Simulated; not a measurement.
## Single-point calculation, with input and output: KNb$_{3}$O

KNb$_{3}$O (Pm-3m, 10 atoms in the cell), computed with DFT PBE, scalar-relativistic, plane waves, PAW, no spin polarisation.

The structure was made by a generator, so it may or may not be a known phase.

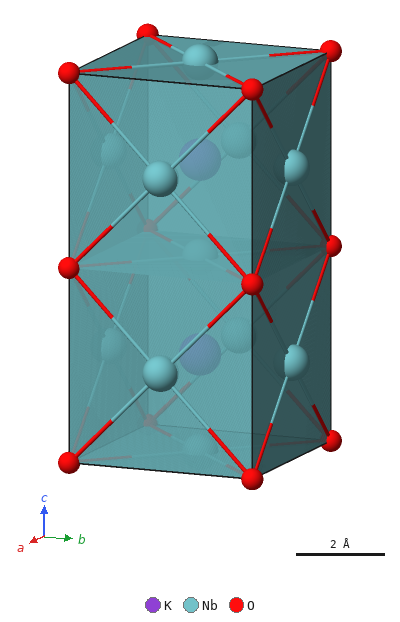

The structure as given in the input (polyhedral view of the cell of the calculation, seen slightly off an axis; polyhedra are completed across the faces of the cell).

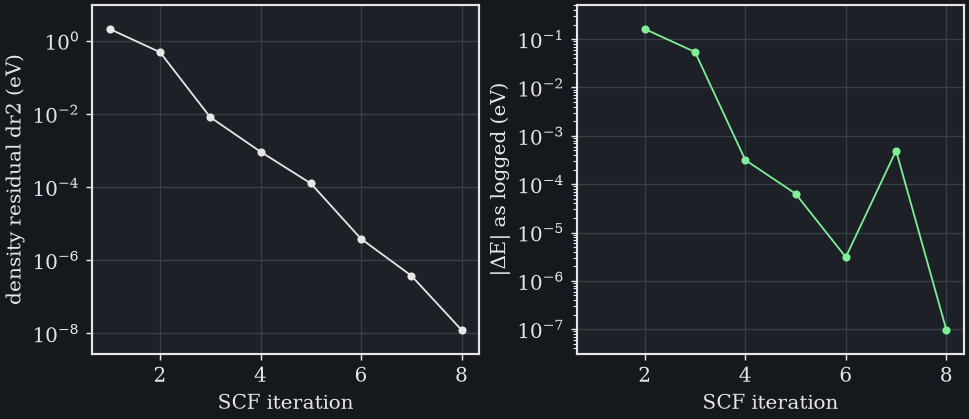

Convergence of the self-consistent field: density residual dr2 and size of the energy change against the SCF iteration. The residual falls at every step.

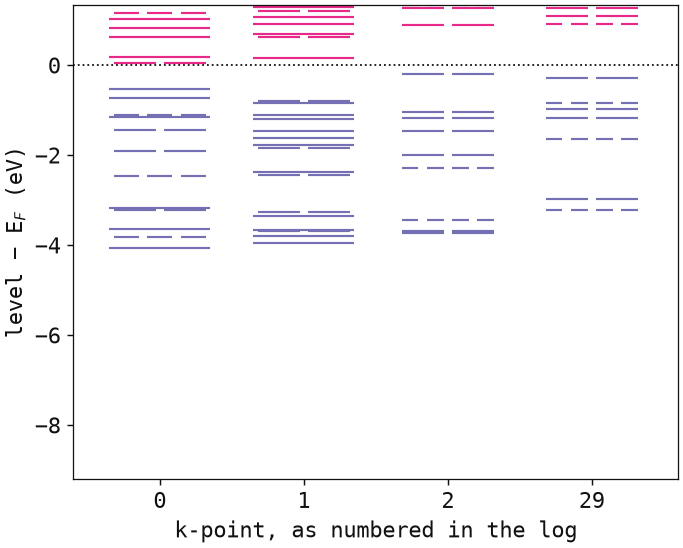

Kohn–Sham levels near the Fermi level (dotted) at the few k-points that the log prints; levels within 0.02 eV of each other stand side by side. The system is metallic on the full mesh.

The input that produced these results follows, with the program's output.

## Input file
```yaml
crystal:
  lattice:
    - [4.5398403497, 0.0, 0.0]
    - [0.0, 4.5398403497, 0.0]
    - [0.0, 0.0, 9.0796806995]
  atoms:
    - { symbol: K, position: [0.5, 0.5, 0.25] }
    - { symbol: K, position: [0.5, 0.5, 0.75] }
    - { symbol: Nb, position: [1.0, 0.5, 0.25] }
    - { symbol: Nb, position: [1.0, 0.5, 0.75] }
    - { symbol: Nb, position: [0.5, 0.0, 0.25] }
    - { symbol: Nb, position: [0.5, 0.0, 0.75] }
    - { symbol: Nb, position: [0.5, 0.5, 0.5] }
    - { symbol: Nb, position: [0.5, 0.5, 0.0] }
    - { symbol: O, position: [0.0, 0.0, 0.0] }
    - { symbol: O, position: [0.0, 0.0, 0.5] }
basis:
  ecutwfc: 420
kpoints:
  mp_grid: { grid: [6, 6, 4] }
hamiltonian:
  xc: pbe
scf:
  occupations: { method: gaussian, width: 0.2 }
  lower_state_search: "off"
output:
  forces: true
  stress: true
  eigenvalues: true
```

Launched with:
```bash
dft run input.yaml --threads 1 --pin off --max-ram 2560MiB --backend cpu --events-out ev --progress --plain --runs-dir out
```

## Log
```
Engine: dft, x86_64-unknown-linux-gnu
Pseudopotentials: kind: paw
Pseudopotential: K, paw, valence charge 9, recommended cutoff 420 eV (normal), K.paw
Pseudopotential: Nb, paw, valence charge 13, recommended cutoff 420 eV (normal), Nb.paw
Pseudopotential: O, paw, valence charge 6, recommended cutoff 420 eV (normal), O.paw
Functional definition: PBE
  parameter kappa = 0.804
  parameter beta = 0.06672455060314922
  exchange = pbe_x(kappa = kappa, mu = beta*pi^2/3)
  correlation = pbe_c(beta = beta)
Crystal: 10 atoms, lattice volume = 187.134 Å³
Basis set: ecut = 420 eV, 3679 PW (Γ), exchange–correlation on 64×64×128 points (8 copies of the dense FFT grid, shifted against one another)
Bands: 65, of which v1, the nominal top of the filled ones, is band 54 counted from 1 (53 counted from 0)
Symmetry: 32 space group operations
Space group: Pm-3m (ITA 221), of the structure as read, at distance tolerance 5.7e-5 Å
k-points: 30 of 144
Non-local potential: K, projectors of the file, l = 0: 3, l = 1: 2, l = 2: 2
Non-local potential: Nb, projectors of the file, l = 0: 3, l = 1: 2, l = 2: 2, l = 3: 1
Non-local potential: O, projectors of the file, l = 0: 2, l = 1: 2, l = 2: 1
PAW form: soft (Blöchl's): semilocal exchange-correlation on the pseudo side does not see the compensation charge
PAW one-centre angular grid: K, 110 points (default); XC on 64 Gauss nodes
PAW one-centre angular grid: Nb, 590 points (default); XC on 64 Gauss nodes
PAW one-centre angular grid: O, 110 points (default); XC on 64 Gauss nodes
Initial density: superposition of atomic densities (neutral atoms: chi_scale 0, normalization atom), corrected by the library's trained network
Initial wavefunctions: pseudopotential atomic-orbital guess
Functional: x = pbe(κ = 0.804, μ = 0.2195149727645171), c = pbe(β = 0.06672455060314922)
SCF iter   1: F=—  HF=-31489.367176 eV  |F-HF|=—  |Δ(HF+E_count)|=         —  Δρ=3.21e-2  dr2=2.08e0  ethr=1.77e-3  ⟨swp⟩=5.8  Hψ=7096  notcnv=0
preconditioner: auto → Kerker (q_TF=auto, 2.489 Å⁻¹)  [metal: Δε(μ)=0.022 eV  Ē_g=7.099 eV  σ=0.200 eV  W_gap=0.06  n_scr=46 (ndim 8)  ℏωp=20.3 eV  f_vac=0.000  D(μ)=10.90/eV (n_scr^D=116)]
SCF iter   2: F=—  HF=-31489.205480 eV  |F-HF|=—  |Δ(HF+E_count)|=   1.62e-1  Δρ=1.56e-2  dr2=4.83e-1  ethr=1.77e-3  ⟨swp⟩=1.0  Hψ=2250  notcnv=0
SCF iter   3: F=—  HF=-31489.151357 eV  |F-HF|=—  |Δ(HF+E_count)|=   5.41e-2  Δρ=2.07e-3  dr2=8.05e-3  ethr=4.48e-4  ⟨swp⟩=1.5  Hψ=1998  notcnv=0
SCF iter   4: F=—  HF=-31489.151040 eV  |F-HF|=—  |Δ(HF+E_count)|=   3.16e-4  Δρ=6.22e-4  dr2=9.17e-4  ethr=7.45e-6  ⟨swp⟩=2.0  Hψ=2499  notcnv=0
SCF iter   5: F=—  HF=-31489.150977 eV  |F-HF|=—  |Δ(HF+E_count)|=   6.35e-5  Δρ=1.86e-4  dr2=1.25e-4  ethr=8.49e-7  ⟨swp⟩=2.0  Hψ=2741  notcnv=0
SCF iter   6: F=—  HF=-31489.150974 eV  |F-HF|=—  |Δ(HF+E_count)|=   3.09e-6  Δρ=5.03e-5  dr2=3.81e-6  ethr=1.15e-7  ⟨swp⟩=2.0  Hψ=2727  notcnv=0
SCF iter   7: F=—  HF=-31489.150480 eV  |F-HF|=—  |Δ(HF+E_count)|=   4.94e-4  Δρ=1.63e-5  dr2=3.75e-7  ethr=3.53e-9  ⟨swp⟩=2.2  Hψ=3622  notcnv=0
SCF iter   8: F=-31489.150480 eV  HF=-31489.150480 eV  |F-HF|=3.93e-10  |Δ(HF+E_count)|=   9.66e-8  Δρ=2.68e-6  dr2=1.23e-8  ethr=9.26e-11  ⟨swp⟩=8.4  Hψ=7343  notcnv=0
SCF 1 converged in 8 iterations: F = -31489.150480 eV  dr2 = 1.23e-8
  greatest PAW one-centre occupation: 0.998 electrons in one spin orbital (limit 2), on the Nb atom at site 7 (counted from 0), in its partial waves of l = 0
SCF converged after 8 iterations
Free energy (F): -31489.150480 eV
Harris-Foulkes:  -31489.150480 eV  (|F-HF|=3.93e-10)
Internal energy: -31488.953053 eV  (E = F + TS)
E sigma→0 (E₀):  -31489.051767 eV
Entropy (-TS):   -0.197427 eV (-19.743 meV/atom)
Fermi energy:    12.637176 eV
--- Per-component energies (eV) ---
  E_band       = -898.989299
  E_kinetic    = 3238.643285
  E_local      = -7489.773375  (includes V_loc(G=0)·N_el)
  E_nonlocal   = 866.027362
  E_hartree    = 2526.628665
  E_xc         = -1463.281807
  E_vxc        = -1786.628170  (∫ρ·V_xc dr)
  E_paw        = -20324.987788  (= ΣΔE_a)
  E_vpaw       = -780.522916  (= ΣTr[D̂ρ^β])
  E_aug_tail   = 0.004347  (compensation charges beyond the density's cutoff)
  E_ewald      = -8842.213742
  E_smearing   = -0.197427  (= −TS)
  E_closure    = -0.000000  (closes the sum)
  Σ components = -31489.150480   (vs F -31489.150480, Δ=0.00e0)
--- Forces (eV/Å), atoms counted from 1 ---
  atom   1  K      0.00000000     0.00000000     0.00000000
  atom   2  K      0.00000000     0.00000000     0.00000000
  atom   3  Nb     0.00000000     0.00000000     0.00000000
  atom   4  Nb     0.00000000     0.00000000     0.00000000
  atom   5  Nb     0.00000000     0.00000000     0.00000000
  atom   6  Nb     0.00000000     0.00000000     0.00000000
  atom   7  Nb     0.00000000     0.00000000     0.00000000
  atom   8  Nb     0.00000000     0.00000000     0.00000000
  atom   9  O     -0.00000000    -0.00000000     0.00000000
  atom  10  O     -0.00000000    -0.00000000    -0.00000000
  max |Σ_I F_I| component: 8.56e-29 eV/Å
--- Stress (GPa, compression-positive) ---
       -0.272249       0.000000       0.000000
        0.000000      -0.272249       0.000000
        0.000000       0.000000       0.129041
  P = ⅓ Tr σ = -0.1385 GPa (-1.385 kbar)
--- Band table (eV; the first three rows and the last of 30) ---
  k-point 0: bands = ["-42.7179", "-42.6830", "-42.6471", "-42.6143", "-42.6136", "-42.6134", "-20.9663", "-19.7765", "-19.4048", "-19.4048", "-19.4031", "-19.3613", "-19.3613", "-18.6962", "-18.6488", "-18.6488", "-18.6139", "-18.6103", "-18.6103", "-18.6085", "-18.5987", "-18.5987", "-18.5908", "-18.5908", "-18.5891", "-17.6963", "-4.1938", "-4.1902", "-4.0461", "-2.8055", "-2.8055", "-2.7201", "-2.7201", "-2.7171", "8.5851", "8.8200", "8.8211", "8.8211", "8.9958", "9.4243", "9.4243", "9.4711", "10.1849", "10.1857", "10.1857", "10.7338", "10.7350", "11.1964", "11.1964", "11.4818", "11.5224", "11.5242", "11.5322", "11.9130", "12.1147", "12.6829", "12.6829", "12.8278", "13.2611", "13.4551", "13.6714", "13.7895", "13.7916", "13.7916", "14.0335"]
  k-point 1: bands = ["-42.7143", "-42.6911", "-42.6394", "-42.6176", "-42.6135", "-42.6134", "-20.8717", "-20.1713", "-19.3987", "-19.3987", "-19.3680", "-19.3680", "-18.9972", "-18.7016", "-18.6419", "-18.6419", "-18.6139", "-18.6139", "-18.6131", "-18.6093", "-18.5985", "-18.5985", "-18.5937", "-18.5937", "-18.5434", "-17.8491", "-4.1899", "-4.1777", "-3.8742", "-2.9272", "-2.7932", "-2.7932", "-2.7328", "-2.7328", "8.6795", "8.8441", "8.9418", "8.9418", "8.9682", "9.2871", "9.3846", "9.3846", "10.2031", "10.2031", "10.2722", "10.7872", "10.7872", "10.8573", "11.0157", "11.1849", "11.4415", "11.5345", "11.8044", "11.8323", "11.8467", "12.7914", "13.2702", "13.2702", "13.3372", "13.5601", "13.7104", "13.8526", "13.8526", "13.9289", "14.1654"]
  k-point 2: bands = ["-42.7043", "-42.7043", "-42.6268", "-42.6268", "-42.6135", "-42.6135", "-20.5966", "-20.5966", "-19.3837", "-19.3837", "-19.3837", "-19.3837", "-18.7384", "-18.7384", "-18.6264", "-18.6264", "-18.6264", "-18.6264", "-18.6112", "-18.6112", "-18.5972", "-18.5972", "-18.5972", "-18.5972", "-18.2358", "-18.2358", "-4.1813", "-4.1813", "-3.4140", "-3.4140", "-2.7633", "-2.7633", "-2.7633", "-2.7633", "8.9045", "8.9045", "8.9419", "8.9419", "9.2081", "9.2081", "9.2081", "9.2081", "10.3450", "10.3450", "10.3450", "10.3450", "10.6432", "10.6432", "11.1842", "11.1842", "11.4725", "11.4725", "11.5877", "11.5877", "12.4430", "12.4430", "13.5224", "13.5224", "13.9056", "13.9056", "13.9815", "13.9815", "13.9815", "13.9815", "14.3214"]
  k-point 29: bands = ["-42.6481", "-42.6481", "-42.6457", "-42.6457", "-42.6457", "-42.6457", "-21.8470", "-21.8470", "-19.0946", "-19.0946", "-18.9416", "-18.9416", "-18.8276", "-18.8276", "-18.7764", "-18.7764", "-18.7764", "-18.7764", "-18.5248", "-18.5248", "-18.5248", "-18.5248", "-18.4714", "-18.4714", "-16.7723", "-16.7723", "-4.2103", "-4.2103", "-4.2103", "-4.2103", "-4.1574", "-4.1574", "-3.5901", "-3.5901", "9.4278", "9.4278", "9.4278", "9.4278", "9.6531", "9.6531", "10.9969", "10.9969", "10.9969", "10.9969", "11.4700", "11.4700", "11.6591", "11.6591", "11.7902", "11.7902", "11.7902", "11.7902", "12.3545", "12.3545", "13.5578", "13.5578", "13.5578", "13.5578", "13.7330", "13.7330", "13.9207", "13.9207", "14.5573", "14.5573", "14.7312"]
```

## Summary

- outcome: converged
- space group (tolerance 0.01 Å): Pm-3m (221)
- electrons treated: 108
- free energy: −31489.1505 eV
- Fermi energy: 12.637 eV
- gap on the k-point mesh: none (metallic)
- pressure: −0.14 GPa
- largest force (length of the vector): under 0.001 eV/Å
- hardware: 1 thread of Intel Xeon (Granite Rapids), 192 GiB of memory available, shared host
- wall time: 11 s
- peak memory: 0.62 GiB
